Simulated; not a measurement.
# Pt(110) / 1 layer Rh(110) / Pt(110): resistance against film thickness, part 2 of 2

How does the resistance across the layers grow with the film in Pt(110) / 1 layer Rh(110) / Pt(110)?

unnamed code; plane-wave DFT, LDA, PAW files; ballistic transport by layer matching (Landauer), zero bias; PAW set soft_1.

So far. Step 2 (With 1 layer): The lead's potential steps by 5 meV from period to period, small in itself. The program estimates the junction's conductance to 3.7 % from the k-mesh, 0.6 % from the leads' distance from neutral and 11 % from their steps. Step 3 (With 3 layers, film layers 3): The conductance of the junction is 1.4e15 S/m², 20 % under the 1.7e15 S/m² of the last finished run.

## (4) With 5 layers, k-mesh 13×10×1, film layers 5

The stack now holds 5 film layers; the k-mesh follows the cell, and the energies span -0.27 to 0.27 eV.

System of this step: Pt(110) / 5 layers Rh(110) / Pt(110). The cell holds 18 atoms: 13 Pt and 5 Rh. Cell: a = 2.773 Å, b = 3.922 Å, c = 24.348 Å, α = 90.0°, β = 90.0°, γ = 90.0°. It derives from Pt and Rh. Regions: lead, 13 atoms (13 Pt); films, 5 atoms (5 Rh). The structure is stacked along c, and the current runs across the ab planes.

File input.yaml:

```yaml
crystal:
  lattice:
    - [2.7731313745, 0.0, 0.0]
    - [0.0, 3.9218, 0.0]
    - [0.0, 0.0, 24.3475412862]
  atoms:
    - { symbol: Pt, position: [0.0, 0.0, 0.0284744499] }
    - { symbol: Pt, position: [0.5, 0.5, 0.0854233496] }
    - { symbol: Pt, position: [0.0, 0.0, 0.1423722493] }
    - { symbol: Pt, position: [0.5, 0.5, 0.199321149] }
    - { symbol: Pt, position: [0.0, 0.0, 0.2562700488] }
    - { symbol: Pt, position: [0.5, 0.5, 0.3132189485] }
    - { symbol: Rh, position: [0.0, 0.0, 0.3676598287] }
    - { symbol: Rh, position: [0.5, 0.5, 0.4195926894] }
    - { symbol: Rh, position: [0.0, 0.0, 0.4715255501] }
    - { symbol: Rh, position: [0.5, 0.5, 0.5234584109] }
    - { symbol: Rh, position: [0.0, 0.0, 0.5753912716] }
    - { symbol: Pt, position: [0.5, 0.5, 0.6298321518] }
    - { symbol: Pt, position: [0.0, 0.0, 0.6867810515] }
    - { symbol: Pt, position: [0.5, 0.5, 0.7437299512] }
    - { symbol: Pt, position: [0.0, 0.0, 0.800678851] }
    - { symbol: Pt, position: [0.5, 0.5, 0.8576277507] }
    - { symbol: Pt, position: [0.0, 0.0, 0.9145766504] }
    - { symbol: Pt, position: [0.5, 0.5, 0.9715255501] }
kpoints:
  mp_grid: { grid: [13, 10, 1] }
hamiltonian:
  xc: lda
  pseudopotentials: { kind: paw, paw: { folder: soft_1 }, xc_functional: pbe }
scf:
  occupations: { method: fermi_dirac, width: 0.1 }
output:
  transmission:
    leads: [[0, 1]]
    kmesh: [26, 18]
    e_range: [-0.27, 0.27]
    de: 0.036
  write_potential: true
  write_density: true
  volumetric_format: npy
```

Run with:

```console
dft run input.yaml --threads 4 --pin off --max-ram 8192MiB --backend cpu --events-out ev --progress --plain --runs-dir out
```

Numbers of over 12 decimals in the logs are rounded to 6 here.

The program printed:

```text
[...]
Crystal: 18 atoms, lattice volume = 264.796 Å³
Basis set: ecut = 420 eV, 5181 PW (Γ)
Bands: 192, of which v1, the nominal top of the filled ones, is band 160 counted from 1 (159 counted from 0)
Symmetry: 8 space group operations
[...]
k-points: 42 of 130
[...]
--- Transmission ---
  basis      : 93 plane waves across, 50 finite elements along
  points     : 140, standing for a mesh of 26 x 18
[...]
filled         : 3.4 meV over the level at which it is neutral
    channels       : 3.012821e0 a spin
[...]
slowest decay  : 0.0259 /Å at (0.3462, 0.5000)
  junction   : crystal 0 to crystal 0, 0.00 to 21.57 Å
    transmission   : 1.806577e0 a spin
[...]
resistance     : 2.9331e-4 Ω µm² beyond half of each lead's own
[key lines of the parts left out:]
SCF converged after 11 iterations
Free energy (F): -190595.232190 eV
Fermi energy:    22.800213 eV
```

Wall time 2.8 min (4 threads of AMD EPYC 9B45 (Zen 5), shared host); peak memory 2.2 GiB.

This step gave:

| Item | Value |
| --- | --- |
| free energy | -190595.2322 eV |
| energy at zero smearing | -190594.7793 eV |
| Fermi energy | 22.80 eV |
| step of the lead's potential | 2.6 meV |
| estimated errors of the lead's conductance | 0, 4, 0.4 % (band edges, k-mesh, distance from neutral) |
| lead conductance per cell | 3.014 G₀ |
| conductance of the junction | 1.32e15 S/m² |
| junction conductance per cell | 1.850 G₀ |
| estimated errors of the junction's conductance | 0.3, 1.5, 4.8, 2, 0.4 % (energy step, band edges, k-mesh, leads' steps, distance from neutral) |
| area resistance that the stack adds (contact term taken off, spin by spin) | 0.2933 fΩ m² |

Per spin. Table of transmission, zone mean by energy, zero at the Fermi level:

| energy (eV) | transmission, zone mean |
| --- | --- |
| -0.270 | 2.10 |
| -0.234 | 2.12 |
| -0.198 | 2.15 |
| -0.162 | 2.12 |
| -0.126 | 2.06 |
| -0.090 | 2.04 |
| -0.054 | 1.96 |
| -0.018 | 1.90 |
| 0.018 | 1.81 |
| 0.054 | 1.75 |
| 0.090 | 1.66 |
| 0.126 | 1.58 |
| 0.162 | 1.55 |
| 0.198 | 1.51 |
| 0.234 | 1.46 |
| 0.270 | 1.37 |

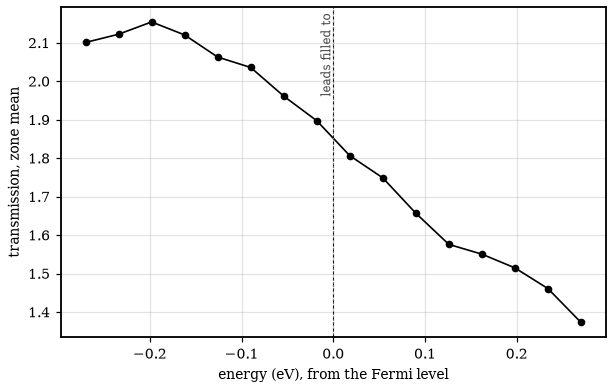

Transmission, zone mean against energy.

The conductance of the junction is 1.3e15 S/m², 4.9 % under the 1.4e15 S/m² of the last finished run, no more than the error estimates, leads' steps apart, of 3.7 and 4.8 % together.

## (5) With 7 layers, k-mesh 13×10×1, film layers 7

The stack now holds 7 film layers; the k-mesh follows the cell, and the energies span -0.27 to 0.27 eV.

System of this step: Pt(110) / 7 layers Rh(110) / Pt(110). The cell holds 20 atoms: 13 Pt and 7 Rh. Its edges and angles: a = 2.773 Å, b = 3.922 Å, c = 26.876 Å, α = 90.0°, β = 90.0°, γ = 90.0°. It derives from Pt and Rh. Regions: lead, 13 atoms (13 Pt); films, 7 atoms (7 Rh). The structure is stacked along c, and the current runs across the ab planes.

input.yaml, the sections that differ from step 4:

```yaml
crystal:
  lattice:
    - [2.7731313745, 0.0, 0.0]
    - [0.0, 3.9218, 0.0]
    - [0.0, 0.0, 26.8764162271]
  atoms:
    - { symbol: Pt, position: [0.0, 0.0, 0.0257952116] }
    - { symbol: Pt, position: [0.5, 0.5, 0.0773856348] }
    - { symbol: Pt, position: [0.0, 0.0, 0.128976058] }
    - { symbol: Pt, position: [0.5, 0.5, 0.1805664812] }
    - { symbol: Pt, position: [0.0, 0.0, 0.2321569044] }
    - { symbol: Pt, position: [0.5, 0.5, 0.2837473276] }
    - { symbol: Rh, position: [0.0, 0.0, 0.3330657177] }
    - { symbol: Rh, position: [0.5, 0.5, 0.3801120746] }
    - { symbol: Rh, position: [0.0, 0.0, 0.4271584315] }
    - { symbol: Rh, position: [0.5, 0.5, 0.4742047884] }
    - { symbol: Rh, position: [0.0, 0.0, 0.5212511453] }
    - { symbol: Rh, position: [0.5, 0.5, 0.5682975022] }
    - { symbol: Rh, position: [0.0, 0.0, 0.6153438591] }
    - { symbol: Pt, position: [0.5, 0.5, 0.6646622492] }
    - { symbol: Pt, position: [0.0, 0.0, 0.7162526724] }
    - { symbol: Pt, position: [0.5, 0.5, 0.7678430956] }
    - { symbol: Pt, position: [0.0, 0.0, 0.8194335188] }
    - { symbol: Pt, position: [0.5, 0.5, 0.871023942] }
    - { symbol: Pt, position: [0.0, 0.0, 0.9226143652] }
    - { symbol: Pt, position: [0.5, 0.5, 0.9742047884] }
# kpoints, hamiltonian, scf, output: as in step 4
```

The program printed:

```text
[...]
Crystal: 20 atoms, lattice volume = 292.299 Å³
Basis set: ecut = 420 eV, 5709 PW (Γ)
Bands: 212, of which v1, the nominal top of the filled ones, is band 177 counted from 1 (176 counted from 0)
Symmetry: 8 space group operations
[...]
k-points: 42 of 130
[...]
--- Transmission ---
  basis      : 93 plane waves across, 55 finite elements along
  points     : 140, standing for a mesh of 26 x 18
[...]
filled         : 9.1 meV over the level at which it is neutral
    channels       : 2.918803e0 a spin
[...]
slowest decay  : 0.0262 /Å at (0.3462, 0.5000)
  junction   : crystal 0 to crystal 0, 0.00 to 24.10 Å
    transmission   : 1.780241e0 a spin
[...]
resistance     : 2.9865e-4 Ω µm² beyond half of each lead's own
[key lines of the parts left out:]
SCF converged after 11 iterations
Free energy (F): -203152.295308 eV
Fermi energy:    22.740790 eV
```

Wall time 3 min (4 threads); peak memory 2.5 GiB.

Numbers from this step:

| Property | Result |
| --- | --- |
| free energy | -203152.2953 eV |
| energy at zero smearing | -203151.7782 eV |
| Fermi energy | 22.74 eV |
| step of the lead's potential | 2.7 meV |
| ballistic conductance of the lead | 2.13e15 S/m² |
| estimated errors of the lead's conductance | 0, 4, 1.1 % (band edges, k-mesh, distance from neutral) |
| lead conductance per cell | 2.986 G₀ |
| conductance of the junction | 1.30e15 S/m² |
| junction conductance per cell | 1.826 G₀ |
| estimated errors of the junction's conductance | 0.1, 1.2, 5.4, 2.6, 1 % (energy step, band edges, k-mesh, leads' steps, distance from neutral) |
| area resistance that the stack adds (contact term taken off, spin by spin) | 0.2987 fΩ m² |

Per spin. Table of transmission, zone mean by energy, zero at the Fermi level:

| energy (eV) | transmission, zone mean |
| --- | --- |
| -0.270 | 2.06 |
| -0.234 | 2.08 |
| -0.198 | 2.10 |
| -0.162 | 2.07 |
| -0.126 | 2.01 |
| -0.090 | 1.98 |
| -0.054 | 1.92 |
| -0.018 | 1.87 |
| 0.018 | 1.78 |
| 0.054 | 1.71 |
| 0.090 | 1.57 |
| 0.126 | 1.50 |
| 0.162 | 1.47 |
| 0.198 | 1.46 |
| 0.234 | 1.42 |
| 0.270 | 1.35 |

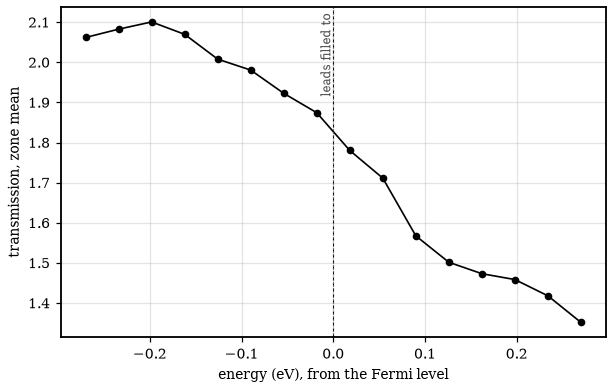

Transmission, zone mean, plotted against energy.

The conductance of the junction is 1.3e15 S/m², 1.3 % under the 1.3e15 S/m² of the last finished run, within the error estimates, leads' steps apart, of 4.8 and 5.4 %.

## (6) With 9 layers, k-mesh 13×10×1, film layers 9

The stack now holds 9 film layers; the k-mesh follows the cell, and the energies span -0.27 to 0.27 eV.

System of this step: Pt(110) / 9 layers Rh(110) / Pt(110). The cell holds 22 atoms: 13 Pt and 9 Rh. Its edges and angles: a = 2.773 Å, b = 3.922 Å, c = 29.405 Å, α = 90.0°, β = 90.0°, γ = 90.0°. It derives from Pt and Rh. Regions: lead, 13 atoms (13 Pt); films, 9 atoms (9 Rh). The structure is stacked along c, and the current runs across the ab planes.

input.yaml, the sections that differ from step 5:

```yaml
crystal:
  lattice:
    - [2.7731313745, 0.0, 0.0]
    - [0.0, 3.9218, 0.0]
    - [0.0, 0.0, 29.405291168]
  atoms:
    - { symbol: Pt, position: [0.0, 0.0, 0.0235768059] }
    - { symbol: Pt, position: [0.5, 0.5, 0.0707304178] }
    - { symbol: Pt, position: [0.0, 0.0, 0.1178840297] }
    - { symbol: Pt, position: [0.5, 0.5, 0.1650376416] }
    - { symbol: Pt, position: [0.0, 0.0, 0.2121912535] }
    - { symbol: Pt, position: [0.5, 0.5, 0.2593448654] }
    - { symbol: Rh, position: [0.0, 0.0, 0.3044218405] }
    - { symbol: Rh, position: [0.5, 0.5, 0.3474221789] }
    - { symbol: Rh, position: [0.0, 0.0, 0.3904225173] }
    - { symbol: Rh, position: [0.5, 0.5, 0.4334228557] }
    - { symbol: Rh, position: [0.0, 0.0, 0.4764231941] }
    - { symbol: Rh, position: [0.5, 0.5, 0.5194235324] }
    - { symbol: Rh, position: [0.0, 0.0, 0.5624238708] }
    - { symbol: Rh, position: [0.5, 0.5, 0.6054242092] }
    - { symbol: Rh, position: [0.0, 0.0, 0.6484245476] }
    - { symbol: Pt, position: [0.5, 0.5, 0.6935015227] }
    - { symbol: Pt, position: [0.0, 0.0, 0.7406551346] }
    - { symbol: Pt, position: [0.5, 0.5, 0.7878087465] }
    - { symbol: Pt, position: [0.0, 0.0, 0.8349623584] }
    - { symbol: Pt, position: [0.5, 0.5, 0.8821159703] }
    - { symbol: Pt, position: [0.0, 0.0, 0.9292695822] }
    - { symbol: Pt, position: [0.5, 0.5, 0.9764231941] }
# kpoints, hamiltonian, scf, output: as in step 5
```

The program printed:

```text
[...]
Crystal: 22 atoms, lattice volume = 319.802 Å³
Basis set: ecut = 420 eV, 6227 PW (Γ)
Bands: 233, of which v1, the nominal top of the filled ones, is band 194 counted from 1 (193 counted from 0)
Symmetry: 8 space group operations
[...]
k-points: 42 of 130
[...]
--- Transmission ---
  basis      : 93 plane waves across, 61 finite elements along
  points     : 140, standing for a mesh of 26 x 18
[...]
filled         : 4.5 meV over the level at which it is neutral
    channels       : 2.995726e0 a spin
[...]
slowest decay  : 0.0256 /Å at (0.3462, 0.5000)
  junction   : crystal 0 to crystal 0, -0.00 to 26.63 Å
    transmission   : 1.632164e0 a spin
[...]
resistance     : 3.7912e-4 Ω µm² beyond half of each lead's own
[key lines of the parts left out:]
SCF converged after 11 iterations
Free energy (F): -215709.453750 eV
Fermi energy:    22.673858 eV
```

Wall time 3.6 min (4 threads); peak memory 2.9 GiB; 12 min of CPU time.

This step gave:

- free energy: -215709.4538 eV
- energy at zero smearing: -215708.8825 eV
- Fermi energy: 22.67 eV
- step of the lead's potential: 3.8 meV
- ballistic conductance of the lead: 2.14e15 S/m²
- estimated errors of the lead's conductance: 0, 4, 0.5 % (band edges, k-mesh, distance from neutral)
- lead conductance per cell: 3.009 G₀
- conductance of the junction: 1.18e15 S/m²
- junction conductance per cell: 1.660 G₀
- estimated errors of the junction's conductance: 0.2, 3.8, 5.1, 2.7, 0.4 % (energy step, band edges, k-mesh, leads' steps, distance from neutral)
- area resistance that the stack adds (contact term taken off, spin by spin): 0.3791 fΩ m²

Per spin. The transmission, zone mean by energy, zero at the Fermi level:

| energy (eV) | transmission, zone mean |
| --- | --- |
| -0.270 | 1.81 |
| -0.234 | 1.81 |
| -0.198 | 1.85 |
| -0.162 | 1.86 |
| -0.126 | 1.79 |
| -0.090 | 1.80 |
| -0.054 | 1.75 |
| -0.018 | 1.70 |
| 0.018 | 1.63 |
| 0.054 | 1.57 |
| 0.090 | 1.51 |
| 0.126 | 1.41 |
| 0.162 | 1.41 |
| 0.198 | 1.37 |
| 0.234 | 1.34 |
| 0.270 | 1.24 |

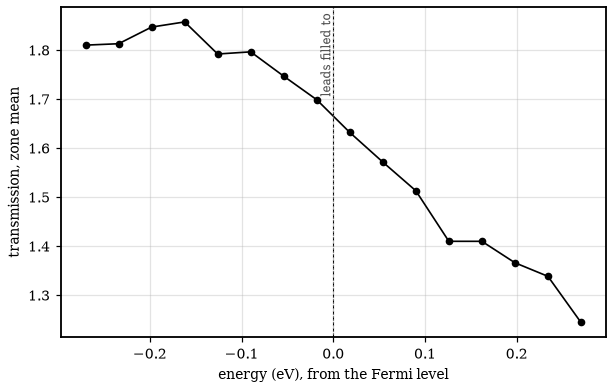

Transmission, zone mean, plotted against energy.

The conductance of the junction is 1.2e15 S/m², 9.1 % under the 1.3e15 S/m² of the last finished run, no more than the error estimates, leads' steps apart, of 5.4 and 5.1 % together.

## (7) All levels side by side

Times are for 4 threads of AMD EPYC 9B45 (Zen 5), shared host. Results by setting:

| no. | film layers | area resistance that the stack adds (contact term taken off, spin by spin) (fΩ m²) | conductance of the junction (S/m²) | time | memory (GiB) |
| --- | --- | --- | --- | --- | --- |
| 1 | 1 | 0.1136 | 1.72e15 | 4.3 min | 2.1 |
| 2 | 3 | 0.2568 | 1.39e15 | 2.7 min | 2.6 |
| 3 | 5 | 0.2933 | 1.32e15 | 2.8 min | 2.2 |
| 4 | 7 | 0.2987 | 1.30e15 | 3 min | 2.5 |
| 5 | 9 | 0.3791 | 1.18e15 | 3.6 min | 2.9 |

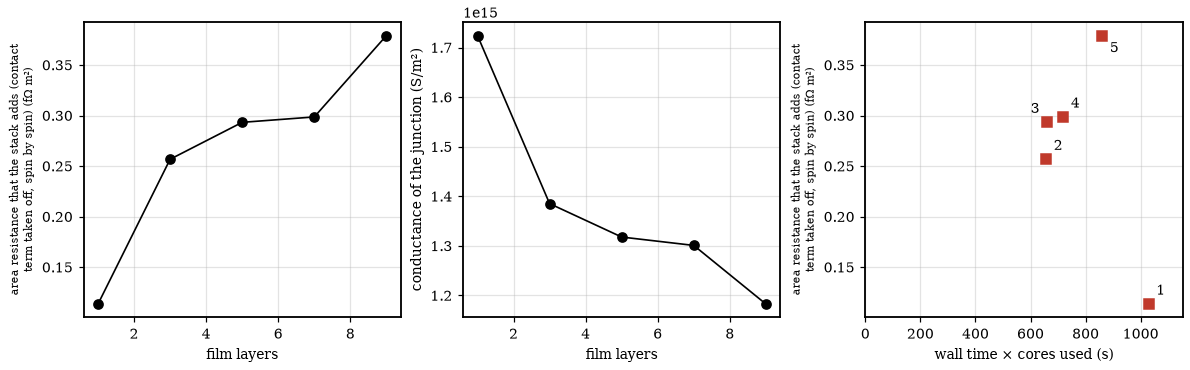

The series as plots; the last panel sets the first result against cost, with the runs numbered as in the table.

## (8) With 3 layers

This step: plane-wave DFT, LDA, PAW files; ballistic transport by layer matching (Landauer), zero bias; changed: output.transmission.kmesh = [20, 14]; PAW set soft_1.

System of this step: Pt(110) / 3 layers Rh(110) / Pt(110). The cell holds 16 atoms: 13 Pt and 3 Rh. Cell: a = 2.773 Å, b = 3.922 Å, c = 21.819 Å, α = 90.0°, β = 90.0°, γ = 90.0°. It derives from Pt and Rh. Regions: lead, 13 atoms (13 Pt); films, 3 atoms (3 Rh). The structure is stacked along c, and the current runs across the ab planes.

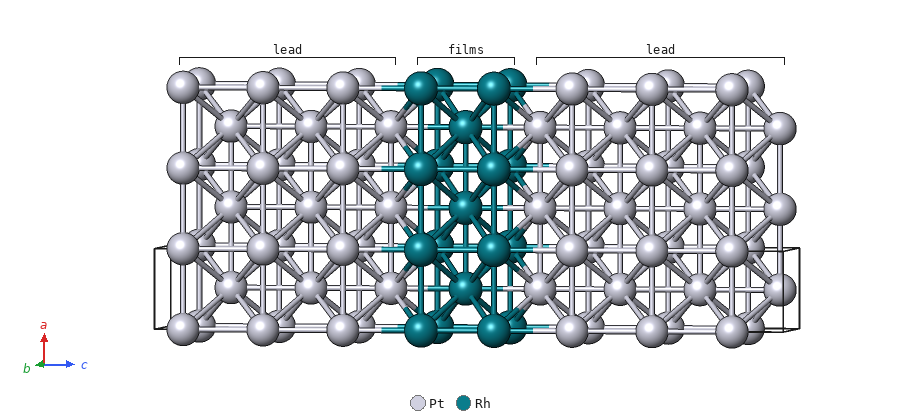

The cell of this step (platinum light grey, rhodium blue). 3×1×1 cells are drawn. Some periodic images of atoms are drawn too.

File input.yaml:

```yaml
crystal:
  lattice:
    - [2.7731313745, 0.0, 0.0]
    - [0.0, 3.9218, 0.0]
    - [0.0, 0.0, 21.8186663453]
  atoms:
    - { symbol: Pt, position: [0.0, 0.0, 0.031774758] }
    - { symbol: Pt, position: [0.5, 0.5, 0.0953242741] }
    - { symbol: Pt, position: [0.0, 0.0, 0.1588737901] }
    - { symbol: Pt, position: [0.5, 0.5, 0.2224233062] }
    - { symbol: Pt, position: [0.0, 0.0, 0.2859728223] }
    - { symbol: Pt, position: [0.5, 0.5, 0.3495223383] }
    - { symbol: Rh, position: [0.0, 0.0, 0.4102731449] }
    - { symbol: Rh, position: [0.5, 0.5, 0.468225242] }
    - { symbol: Rh, position: [0.0, 0.0, 0.5261773391] }
    - { symbol: Pt, position: [0.5, 0.5, 0.5869281456] }
    - { symbol: Pt, position: [0.0, 0.0, 0.6504776617] }
    - { symbol: Pt, position: [0.5, 0.5, 0.7140271777] }
    - { symbol: Pt, position: [0.0, 0.0, 0.7775766938] }
    - { symbol: Pt, position: [0.5, 0.5, 0.8411262099] }
    - { symbol: Pt, position: [0.0, 0.0, 0.9046757259] }
    - { symbol: Pt, position: [0.5, 0.5, 0.968225242] }
kpoints:
  mp_grid: { grid: [13, 10, 2] }
hamiltonian:
  xc: lda
  pseudopotentials: { kind: paw, paw: { folder: soft_1 }, xc_functional: pbe }
scf:
  occupations: { method: fermi_dirac, width: 0.1 }
output:
  transmission:
    leads: [[0, 1]]
    kmesh: [20, 14]
    e_range: [-0.27, 0.27]
    de: 0.036
  write_potential: true
  write_density: true
  volumetric_format: npy
```

The program printed:

```text
[...]
Crystal: 16 atoms, lattice volume = 237.293 Å³
Basis set: ecut = 420 eV, 4633 PW (Γ)
Bands: 171, of which v1, the nominal top of the filled ones, is band 143 counted from 1 (142 counted from 0)
Symmetry: 8 space group operations
[...]
k-points: 84 of 260
[...]
SCF iter   1: F=—  HF=-178047.219181 eV  |F-HF|=—  |Δ(HF+E_count)|=         —  Δρ=1.16e-1  dr2=3.14e2  ethr=3.10e-3  ⟨swp⟩=4.8  Hψ=43174  notcnv=0  defer=486
[...]
SCF iter  10: F=-178037.903546 eV  HF=-178037.903546 eV  |F-HF|=6.39e-8  |Δ(HF+E_count)|=   3.92e-8  Δρ=2.09e-6  dr2=6.74e-8  ethr=3.51e-11  ⟨swp⟩=8.1  Hψ=42341  notcnv=0
SCF 1 converged in 10 iterations: F = -178037.903546 eV  dr2 = 6.74e-8
[...]
transmission: 372 of 3696 steps passed
transmission: 742 of 3696 steps passed
[...]
transmission: 3696 of 3696 steps passed
SCF converged after 10 iterations
Free energy (F): -178037.903546 eV
[...]
Internal energy: -178037.046623 eV  (E = F + TS)
E sigma→0 (E₀):  -178037.475085 eV
Entropy (-TS):   -0.856922 eV (-53.558 meV/atom)
Fermi energy:    22.890319 eV
[...]
--- Band table (eV; the first three rows and the last of 84) ---
  k-point 0: bands = [... 139 lower, 22.1121, 22.4582, 22.6251, 22.7869, 22.7932, 23.0844, 23.0845, 23.0909, ... 24 higher]
  k-point 1: bands = [... 139 lower, 22.2900, 22.4315, 22.4797, 22.7198, 22.7897, 22.8031, 23.0305, 23.0456, ... 24 higher]
  k-point 2: bands = [... 139 lower, 22.3035, 22.3212, 22.4469, 22.8912, 22.8983, 23.0091, 23.0242, 23.0276, ... 24 higher]
  k-point 83: bands = [... 139 lower, 23.0690, 23.1690, 23.1870, 23.4167, 23.5382, 23.8709, 23.8796, 23.8815, ... 24 higher]
--- Transmission ---
  basis      : 93 plane waves across, 42 finite elements along
  points     : 88, standing for a mesh of 20 x 14
[...]
filled         : 1.6 meV over the level at which it is neutral
    channels       : 2.900000e0 a spin
[...]
slowest decay  : 0.0268 /Å at (0.3500, 0.5000)
  junction   : crystal 0 to crystal 0, 0.00 to 19.05 Å
    transmission   : 1.860647e0 a spin
[...]
resistance     : 2.5751e-4 Ω µm² beyond half of each lead's own
```

The job ended after 1.9 min (4 threads; peak memory 2.6 GiB).

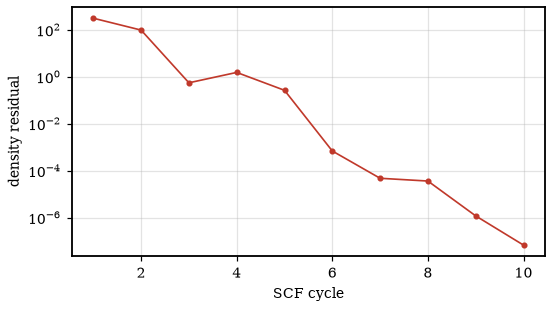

Residual by cycle in this run.

The run finished with changed settings (output.transmission.kmesh = [20, 14]); it serves as a test.

The two runs compared:

| quantity | this run | sound run | difference |
| --- | --- | --- | --- |
| ballistic conductance of the lead (S/m²) | 2.095e15 | 2.148e15 | -5.3e13 |
| lead conductance per cell (G₀) | 2.9402 | 3.0146 | -0.0744 |
| conductance of the junction (S/m²) | 1.364e15 | 1.385e15 | -2.2e13 |
| junction conductance per cell (G₀) | 1.9140 | 1.9443 | -0.0303 |
| area resistance that the stack adds (contact term taken off, spin by spin) (fΩ m²) | 0.25751 | 0.25678 | 7.3e-4 |

## (9) What came out

| Property | Result |
| --- | --- |
| area resistance, 1 layer | 0.114 fΩ m² |
| area resistance, 3 layers | 0.257 fΩ m² |
| area resistance, 5 layers | 0.293 fΩ m² |
| area resistance, 7 layers | 0.299 fΩ m² |
| area resistance, 9 layers | 0.379 fΩ m² |

What this shows: The stack adds 0.11 fΩ m² with 1 layer and 0.38 fΩ m² with 9. From 3 to 9 layers it grows by 48 %, though no single step exceeds the two runs' error estimates together; nothing scatters inside a perfect film, so this is no ohmic growth. Atoms sit on ideal sites and aren't relaxed. Spin-orbit coupling is left out, which matters for Pt. Rh(110) is stretched by 3.1 % in plane to fit Pt(110).

[Logs are printed without paths, hosts, clocks, repeated set-up lines and the standing remarks that a program may print on its own settings, such as how far it seeks lower states.]

[Hosts, paths, dates, database ids (printed as entryN), source tags and the programs' standing remarks are cut or masked in the printed files.]
